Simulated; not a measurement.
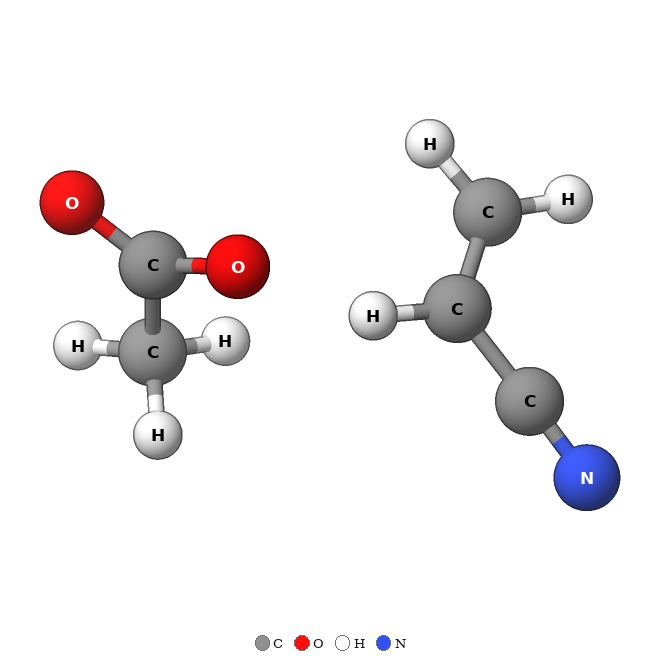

State: charge −1, singlet. The computed structure is the end point of a PBE0-D4/def2-TZVPD optimisation. Properties computed with RKS PBE0-D4/def2-TZVP.

### What is the dispersion correction?

−23.7 kJ/mol.

### Estimate the harmonic zero-point energy.

263.0 kJ/mol.

Timing: the PBE0-D4/def2-TZVP vibrational analysis behind this (14 atoms in its input) took 2 min on one NVIDIA H100 GPU, with 2 threads of AMD EPYC 7R13. The host and GPU were shared, and the program was a development build.
